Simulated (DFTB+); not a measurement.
C3H5F3O: geometry relaxation (part 2 of 3)

Continued. System: C3H5F3O, SMILES COCC(F)(F)F. Method: GFN2-xTB, R-SCC, dispersion built in (DFTB+ 25.1). The geometry: force field.

Geometry of the input (Å):
```
C  -0.5065  -1.8669  0.0954
O  -0.7992  -0.4966  0.1685
C  0.3827  0.2926  -0.0793
C  0.0683  1.8330  -0.0254
F  1.1968  2.5515  -0.2710
F  -0.8470  2.1645  -0.9764
F  -0.4201  2.1694  1.1664
H  -0.1096  -2.1490  -0.8600
H  -1.3986  -2.4538  0.2796
H  0.2936  -2.1770  0.8740
H  1.1584  0.1150  0.6419
H  0.7990  0.0722  -1.0744
```

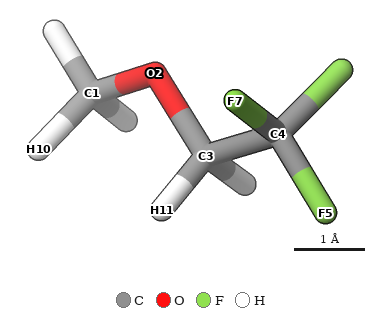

The structure as given in the input (stick view, seen at a tilt; atoms are numbered from 1 in the order of the input).

**The program's output, continued**
```
 iSCC Total electronic   Diff electronic      SCC error
    1   -0.27366227E+02    0.00000000E+00    0.25779879E-02
    2   -0.27366225E+02   -0.45953846E-03    0.20327618E-02
    3   -0.27366232E+02    0.27792869E-05    0.61778255E-03
    4   -0.27366247E+02   -0.77131199E-05    0.13200272E-03
    5   -0.27366248E+02   -0.14460448E-04    0.38666210E-04
    6   -0.27366248E+02   -0.11031090E-05    0.23226702E-04
    7   -0.27366248E+02    0.90437542E-07    0.66051260E-05
    8   -0.27366248E+02    0.35268439E-07    0.30983761E-05
    9   -0.27366248E+02   -0.10018333E-06    0.67716893E-06
   10   -0.27366248E+02   -0.32729091E-08    0.27481345E-06
   11   -0.27366248E+02    0.43094168E-08    0.64675968E-07
   12   -0.27366248E+02    0.38663437E-08    0.11839831E-07
   13   -0.27366248E+02    0.13429080E-08    0.55709421E-08

Total Energy:                      -27.2309208722 H         -740.9911 eV
Extrapolated to 0K:                -27.2309208722 H         -740.9911 eV
Total Mermin free energy:          -27.2309208722 H         -740.9911 eV
Force related energy:              -27.2309208722 H         -740.9911 eV

total energy  -2.7230921E+01 H       energy change -3.7677661E-05 H
gradient norm  4.1719546E-03 H/a0    max. gradient  1.5224373E-03 H/a0
step length    1.8044354E-02 a0      max. step      9.1295315E-03 a0

--------------------------------------------------------------------------------

***  Geometry step: 10

 iSCC Total electronic   Diff electronic      SCC error
    1   -0.27367066E+02    0.00000000E+00    0.22393796E-02
    2   -0.27367073E+02   -0.81844884E-03    0.17732891E-02
    3   -0.27367109E+02   -0.64741317E-05    0.67055780E-03
    4   -0.27367138E+02   -0.36530148E-04    0.10684319E-03
    5   -0.27367140E+02   -0.28578674E-04    0.26122614E-04
    6   -0.27367140E+02   -0.19609820E-05    0.14748038E-04
    7   -0.27367140E+02   -0.23212844E-06    0.37435212E-05
    8   -0.27367140E+02   -0.16863923E-06    0.19765806E-05
    9   -0.27367140E+02   -0.10355184E-06    0.66114235E-06
   10   -0.27367140E+02   -0.36489524E-07    0.19854041E-06
   11   -0.27367140E+02    0.10025403E-09    0.40024735E-07
   12   -0.27367140E+02    0.35482444E-08    0.12055736E-07
   13   -0.27367140E+02    0.15577726E-08    0.74155365E-08

Total Energy:                      -27.2309498940 H         -740.9918 eV
Extrapolated to 0K:                -27.2309498940 H         -740.9918 eV
Total Mermin free energy:          -27.2309498940 H         -740.9918 eV
Force related energy:              -27.2309498940 H         -740.9918 eV

total energy  -2.7230950E+01 H       energy change -2.9021819E-05 H
gradient norm  3.3218138E-03 H/a0    max. gradient  1.4775635E-03 H/a0
step length    1.7040830E-02 a0      max. step      7.6401925E-03 a0

--------------------------------------------------------------------------------

***  Geometry step: 11

 iSCC Total electronic   Diff electronic      SCC error
    1   -0.27367755E+02    0.00000000E+00    0.12883626E-02
    2   -0.27367763E+02   -0.61477256E-03    0.10189594E-02
    3   -0.27367800E+02   -0.83028519E-05    0.34957653E-03
    4   -0.27367814E+02   -0.36398324E-04    0.74493178E-04
    5   -0.27367815E+02   -0.14630462E-04    0.19263698E-04
    6   -0.27367815E+02   -0.49704573E-06    0.68345206E-05
    7   -0.27367815E+02   -0.16744304E-06    0.31040627E-05
    8   -0.27367815E+02   -0.16350218E-06    0.80165913E-06
    9   -0.27367815E+02   -0.70878158E-07    0.35833967E-06
   10   -0.27367815E+02   -0.18187944E-07    0.95374099E-07
   11   -0.27367815E+02   -0.71391391E-08    0.28776680E-07
   12   -0.27367815E+02   -0.94682662E-09    0.72555021E-08

Total Energy:                      -27.2309664088 H         -740.9923 eV
Extrapolated to 0K:                -27.2309664088 H         -740.9923 eV
Total Mermin free energy:          -27.2309664088 H         -740.9923 eV
Force related energy:              -27.2309664088 H         -740.9923 eV

total energy  -2.7230966E+01 H       energy change -1.6514794E-05 H
gradient norm  2.9110829E-03 H/a0    max. gradient  1.3481065E-03 H/a0
step length    1.1148386E-02 a0      max. step      4.4031365E-03 a0

--------------------------------------------------------------------------------

***  Geometry step: 12

 iSCC Total electronic   Diff electronic      SCC error
    1   -0.27368257E+02    0.00000000E+00    0.13938894E-02
    2   -0.27368265E+02   -0.44201720E-03    0.11045393E-02
    3   -0.27368293E+02   -0.71850983E-05    0.25891889E-03
    4   -0.27368297E+02   -0.28384852E-04    0.71475989E-04
    5   -0.27368296E+02   -0.37054277E-05    0.19282172E-04
    6   -0.27368296E+02    0.99016278E-06    0.73549547E-05
    7   -0.27368296E+02   -0.20271183E-06    0.35068323E-05
    8   -0.27368296E+02   -0.12682320E-06    0.19465590E-05
    9   -0.27368296E+02   -0.26184825E-07    0.66040730E-06
   10   -0.27368296E+02    0.11891288E-09    0.10981558E-06
   11   -0.27368296E+02   -0.36244323E-08    0.24912212E-07
   12   -0.27368296E+02    0.92536112E-09    0.49697504E-08

Total Energy:                      -27.2309818286 H         -740.9927 eV
Extrapolated to 0K:                -27.2309818286 H         -740.9927 eV
Total Mermin free energy:          -27.2309818286 H         -740.9927 eV
Force related energy:              -27.2309818286 H         -740.9927 eV

total energy  -2.7230982E+01 H       energy change -1.5419822E-05 H
gradient norm  2.9578656E-03 H/a0    max. gradient  1.2120463E-03 H/a0
step length    1.1613400E-02 a0      max. step      4.2049286E-03 a0

--------------------------------------------------------------------------------

***  Geometry step: 13

 iSCC Total electronic   Diff electronic      SCC error
    1   -0.27368544E+02    0.00000000E+00    0.17359624E-02
    2   -0.27368548E+02   -0.24807140E-03    0.13790955E-02
    3   -0.27368559E+02   -0.39771511E-05    0.32834023E-03
    4   -0.27368556E+02   -0.10657960E-04    0.78658928E-04
    5   -0.27368556E+02    0.29714490E-05    0.27855996E-04
    6   -0.27368556E+02   -0.45238329E-06    0.12494355E-04
    7   -0.27368556E+02    0.24411786E-07    0.53074103E-05
    8   -0.27368556E+02   -0.90187733E-08    0.28438804E-05
    9   -0.27368556E+02   -0.42833381E-07    0.62225523E-06
   10   -0.27368556E+02    0.20196726E-07    0.18763348E-06
   11   -0.27368556E+02   -0.76533446E-08    0.55155145E-07
   12   -0.27368556E+02    0.19064110E-08    0.60104858E-08

Total Energy:                      -27.2309998112 H         -740.9932 eV
Extrapolated to 0K:                -27.2309998112 H         -740.9932 eV
Total Mermin free energy:          -27.2309998112 H         -740.9932 eV
Force related energy:              -27.2309998112 H         -740.9932 eV

total energy  -2.7231000E+01 H       energy change -1.7982544E-05 H
gradient norm  3.3256270E-03 H/a0    max. gradient  1.3318407E-03 H/a0
step length    1.5463421E-02 a0      max. step      5.6954481E-03 a0

--------------------------------------------------------------------------------

***  Geometry step: 14

 iSCC Total electronic   Diff electronic      SCC error
    1   -0.27368577E+02    0.00000000E+00    0.21207430E-02
    2   -0.27368575E+02   -0.20621778E-04    0.16897070E-02
    3   -0.27368564E+02    0.15904809E-05    0.32807897E-03
    4   -0.27368558E+02    0.11650121E-04    0.94339141E-04
    5   -0.27368558E+02    0.58241018E-05    0.32493416E-04
    6   -0.27368558E+02    0.52583733E-07    0.18649397E-04
    7   -0.27368558E+02    0.98464501E-07    0.77921125E-05
    8   -0.27368558E+02    0.47454204E-07    0.27178726E-05
    9   -0.27368558E+02   -0.39843183E-07    0.60671561E-06
   10   -0.27368558E+02    0.11841056E-07    0.20415180E-06
   11   -0.27368558E+02   -0.11383158E-07    0.66876999E-07
   12   -0.27368558E+02    0.10659598E-08    0.10291152E-07
   13   -0.27368558E+02   -0.62370731E-09    0.47333524E-08

Total Energy:                      -27.2310224613 H         -740.9938 eV
Extrapolated to 0K:                -27.2310224613 H         -740.9938 eV
Total Mermin free energy:          -27.2310224613 H         -740.9938 eV
Force related energy:              -27.2310224613 H         -740.9938 eV

total energy  -2.7231022E+01 H       energy change -2.2650075E-05 H
gradient norm  3.7294091E-03 H/a0    max. gradient  1.6233286E-03 H/a0
step length    2.2260144E-02 a0      max. step      8.6131414E-03 a0

--------------------------------------------------------------------------------

***  Geometry step: 15

 iSCC Total electronic   Diff electronic      SCC error
    1   -0.27368356E+02    0.00000000E+00    0.21215371E-02
    2   -0.27368348E+02    0.20139455E-03    0.17059325E-02
    3   -0.27368314E+02    0.83770650E-05    0.22697118E-03
    4   -0.27368311E+02    0.34122259E-04    0.88164155E-04
    5   -0.27368311E+02    0.27133041E-05    0.32740358E-04
    6   -0.27368311E+02    0.12310978E-06    0.18058096E-04
    7   -0.27368311E+02    0.46812900E-07    0.56605061E-05
    8   -0.27368311E+02    0.37099959E-08    0.25469409E-05
    9   -0.27368311E+02   -0.51084303E-07    0.63507474E-06
   10   -0.27368311E+02    0.91426706E-08    0.15573357E-06
   11   -0.27368311E+02   -0.11478161E-07    0.51382699E-07
   12   -0.27368311E+02    0.24236257E-08    0.10058910E-07
   13   -0.27368311E+02   -0.15693757E-09    0.49258081E-08

Total Energy:                      -27.2310482358 H         -740.9945 eV
Extrapolated to 0K:                -27.2310482358 H         -740.9945 eV
Total Mermin free energy:          -27.2310482358 H         -740.9945 eV
Force related energy:              -27.2310482358 H         -740.9945 eV

total energy  -2.7231048E+01 H       energy change -2.5774575E-05 H
gradient norm  3.9582713E-03 H/a0    max. gradient  2.1119951E-03 H/a0
step length    2.7908608E-02 a0      max. step      1.1209083E-02 a0

--------------------------------------------------------------------------------

***  Geometry step: 16

 iSCC Total electronic   Diff electronic      SCC error
    1   -0.27367993E+02    0.00000000E+00    0.26228161E-02
    2   -0.27367980E+02    0.31743736E-03    0.21351815E-02
    3   -0.27367935E+02    0.13455578E-04    0.22575278E-03
    4   -0.27367938E+02    0.45244145E-04    0.95691492E-04
    5   -0.27367938E+02   -0.37373437E-05    0.43082529E-04
    6   -0.27367938E+02    0.19528626E-06    0.19152059E-04
    7   -0.27367938E+02    0.87727422E-07    0.51566968E-05
    8   -0.27367938E+02   -0.22319917E-07    0.22355196E-05
    9   -0.27367938E+02   -0.93435947E-07    0.61616114E-06
   10   -0.27367938E+02    0.91971302E-08    0.15133815E-06
   11   -0.27367938E+02    0.21271553E-08    0.53428038E-07
   12   -0.27367938E+02    0.50174975E-09    0.13994219E-07
   13   -0.27367938E+02    0.31352343E-09    0.91520047E-08

Total Energy:                      -27.2310772756 H         -740.9953 eV
Extrapolated to 0K:                -27.2310772756 H         -740.9953 eV
Total Mermin free energy:          -27.2310772756 H         -740.9953 eV
Force related energy:              -27.2310772756 H         -740.9953 eV

total energy  -2.7231077E+01 H       energy change -2.9039801E-05 H
gradient norm  4.0861725E-03 H/a0    max. gradient  1.7522212E-03 H/a0
step length    3.3037955E-02 a0      max. step      1.3433483E-02 a0

--------------------------------------------------------------------------------

***  Geometry step: 17

 iSCC Total electronic   Diff electronic      SCC error
    1   -0.27367650E+02    0.00000000E+00    0.30189729E-02
    2   -0.27367635E+02    0.28849815E-03    0.24854007E-02
    3   -0.27367599E+02    0.14600477E-04    0.55609481E-03
    4   -0.27367605E+02    0.36436982E-04    0.19070901E-03
    5   -0.27367605E+02   -0.60545827E-05    0.57350939E-04
    6   -0.27367605E+02   -0.11765167E-06    0.27584601E-04
    7   -0.27367605E+02   -0.22089640E-07    0.68642018E-05
    8   -0.27367605E+02   -0.96982312E-07    0.31684474E-05
    9   -0.27367605E+02   -0.98741008E-07    0.67960795E-06
   10   -0.27367605E+02   -0.15600165E-07    0.17477029E-06
   11   -0.27367605E+02    0.80189366E-09    0.64892090E-07
   12   -0.27367605E+02    0.35473917E-08    0.15846334E-07
   13   -0.27367605E+02    0.71413098E-10    0.99301032E-08

Total Energy:                      -27.2311090481 H         -740.9962 eV
Extrapolated to 0K:                -27.2311090481 H         -740.9962 eV
Total Mermin free energy:          -27.2311090481 H         -740.9962 eV
Force related energy:              -27.2311090481 H         -740.9962 eV

total energy  -2.7231109E+01 H       energy change -3.1772501E-05 H
gradient norm  4.1470850E-03 H/a0    max. gradient  1.8872265E-03 H/a0
step length    3.7254750E-02 a0      max. step      1.4828518E-02 a0

--------------------------------------------------------------------------------

***  Geometry step: 18

 iSCC Total electronic   Diff electronic      SCC error
    1   -0.27367494E+02    0.00000000E+00    0.29939104E-02
    2   -0.27367484E+02    0.11133210E-03    0.24856854E-02
    3   -0.27367466E+02    0.10173493E-04    0.69149237E-03
    4   -0.27367477E+02    0.17631234E-04    0.23703709E-03
    5   -0.27367478E+02   -0.11142538E-04    0.36901846E-04
    6   -0.27367478E+02   -0.46905357E-06    0.23889103E-04
    7   -0.27367478E+02   -0.41704094E-07    0.84415500E-05
    8   -0.27367478E+02   -0.88594032E-07    0.28101987E-05
    9   -0.27367478E+02   -0.78551512E-07    0.46367346E-06
   10   -0.27367478E+02   -0.16221453E-07    0.75334349E-07
   11   -0.27367478E+02    0.60264327E-08    0.33641896E-07
   12   -0.27367478E+02   -0.11404815E-08    0.14769976E-07
   13   -0.27367478E+02   -0.19117152E-10    0.57359943E-08

Total Energy:                      -27.2311398287 H         -740.9970 eV
Extrapolated to 0K:                -27.2311398287 H         -740.9970 eV
Total Mermin free energy:          -27.2311398287 H         -740.9970 eV
Force related energy:              -27.2311398287 H         -740.9970 eV

total energy  -2.7231140E+01 H       energy change -3.0780571E-05 H
gradient norm  3.8913637E-03 H/a0    max. gradient  1.4247751E-03 H/a0
step length    3.7513324E-02 a0      max. step      1.4060811E-02 a0

--------------------------------------------------------------------------------

***  Geometry step: 19

 iSCC Total electronic   Diff electronic      SCC error
    1   -0.27367606E+02    0.00000000E+00    0.28022890E-02
    2   -0.27367604E+02   -0.12805130E-03    0.21826739E-02
    3   -0.27367610E+02    0.16123848E-05    0.47651151E-03
    4   -0.27367621E+02   -0.55796028E-05    0.15725891E-03
    5   -0.27367621E+02   -0.11285158E-04    0.34142182E-04
    6   -0.27367622E+02   -0.33284957E-06    0.15051733E-04
    7   -0.27367622E+02   -0.61982210E-07    0.69014620E-05
    8   -0.27367622E+02   -0.61814038E-07    0.16377704E-05
    9   -0.27367622E+02   -0.28198016E-07    0.29788346E-06
   10   -0.27367622E+02   -0.12713688E-07    0.11201780E-06
   11   -0.27367622E+02    0.47326481E-08    0.44556527E-07
   12   -0.27367622E+02   -0.15427126E-08    0.17305742E-07
   13   -0.27367622E+02    0.98658859E-11    0.56290163E-08

Total Energy:                      -27.2311634854 H         -740.9977 eV
Extrapolated to 0K:                -27.2311634854 H         -740.9977 eV
Total Mermin free energy:          -27.2311634854 H         -740.9977 eV
Force related energy:              -27.2311634854 H         -740.9977 eV

total energy  -2.7231163E+01 H       energy change -2.3656683E-05 H
gradient norm  3.1696139E-03 H/a0    max. gradient  1.1999273E-03 H/a0
step length    2.9889657E-02 a0      max. step      1.1227456E-02 a0

--------------------------------------------------------------------------------

***  Geometry step: 20

 iSCC Total electronic   Diff electronic      SCC error
    1   -0.27367863E+02    0.00000000E+00    0.19142933E-02
    2   -0.27367868E+02   -0.24166343E-03    0.15227443E-02
    3   -0.27367888E+02   -0.48460913E-05    0.18140328E-03
    4   -0.27367891E+02   -0.19785987E-04    0.57775020E-04
    5   -0.27367891E+02   -0.29238846E-05    0.16822580E-04
    6   -0.27367891E+02    0.33220786E-07    0.82354647E-05
    7   -0.27367891E+02   -0.27843964E-07    0.33328950E-05
    8   -0.27367891E+02   -0.62913301E-08    0.13745373E-05
    9   -0.27367891E+02    0.17643153E-07    0.27376445E-06
   10   -0.27367891E+02   -0.22291289E-07    0.10640424E-06
   11   -0.27367891E+02    0.46739856E-08    0.23756108E-07
   12   -0.27367891E+02   -0.18119124E-08    0.57618592E-08

Total Energy:                      -27.2311780950 H         -740.9981 eV
Extrapolated to 0K:                -27.2311780950 H         -740.9981 eV
Total Mermin free energy:          -27.2311780950 H         -740.9981 eV
Force related energy:              -27.2311780950 H         -740.9981 eV

total energy  -2.7231178E+01 H       energy change -1.4609622E-05 H
gradient norm  2.4549974E-03 H/a0    max. gradient  9.3008827E-04 H/a0
step length    1.8232375E-02 a0      max. step      7.7390584E-03 a0

Geometry converged

--------------------------------------------------------------------------------
--------------------------------------------------------------------------------
Pre-SCC initialisation                 +       0.01 (  7.1%)       0.01 (  7.2%)
SCC                                    +       0.14 ( 78.2%)       0.14 ( 77.2%)
Post-SCC processing                    +       0.02 ( 14.3%)       0.03 ( 14.4%)
--------------------------------------------------------------------------------
Missing                                +       0.00 (  0.4%)       0.00 (  1.1%)
Total                                  =       0.17 (100.0%)       0.18 (100.0%)
--------------------------------------------------------------------------------
```

**File detailed.out**
```
Fermi distribution function

Geometry optimization step: 20

********************************************************************************
 iSCC Total electronic   Diff electronic      SCC error
   12   -0.27367891E+02   -0.18119124E-08    0.57618592E-08
********************************************************************************

 Total charge:    -0.00000000

 Atomic gross charges (e)
 Atom           Charge
    1       0.03100812
    2      -0.28973036
    3       0.06855853
    4       0.48479078
    5      -0.20671880
    6      -0.18699132
    7      -0.18631043
    8       0.04216342
    9       0.07933095
   10       0.04218706
   11       0.06086109
   12       0.06085096

Nr. of electrons (up):     44.00000000
Atom populations (up)
 Atom       Population
    1       3.96899188
    2       6.28973036
    3       3.93144147
    4       3.51520922
    5       7.20671880
    6       7.18699132
    7       7.18631043
    8       0.95783658
    9       0.92066905
   10       0.95781294
   11       0.93913891
   12       0.93914904

l-shell populations (up)
 Atom Sh.   l       Population
    1   1   0       1.02796470
    1   2   1       2.94102718
    2   1   0       1.66584210
    2   2   1       4.62388826
    3   1   0       1.02693428
    3   2   1       2.90450719
    4   1   0       0.99505454
    4   2   1       2.52015469
    5   1   0       1.77228051
    5   2   1       5.43443828
    6   1   0       1.76544241
    6   2   1       5.42154891
    7   1   0       1.76512997
    7   2   1       5.42118046
    8   1   0       0.95783658
    9   1   0       0.92066905
   10   1   0       0.95781294
   11   1   0       0.93913891
   12   1   0       0.93914904
```

The DFTB+ run behind this (12 atoms in its input) took 0.22 s of wall time on one thread of Intel Xeon 6975P-C (Granite Rapids). Command: `dftb+ > output.log`. The host was shared, so the time is rough.
